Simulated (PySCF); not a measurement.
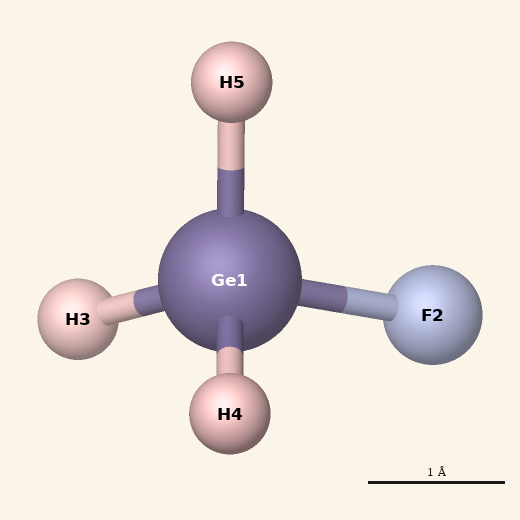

The atoms are numbered. The computed structure is the end point of a PBE0-D4/def2-TZVP optimisation. No frequency run is at hand to confirm it as a minimum.

Estimate the angles F2–Ge1–H3, H3–Ge1–H4.

```tsv
angle	degrees
F2–Ge1–H3	106.3
H3–Ge1–H4	112.5
```

The PBE0-D4/def2-TZVP relaxation behind this (5 atoms in its input) took 38 s (wall time) on 4 threads of Intel Xeon at 2.5 GHz. The host was shared with other jobs.
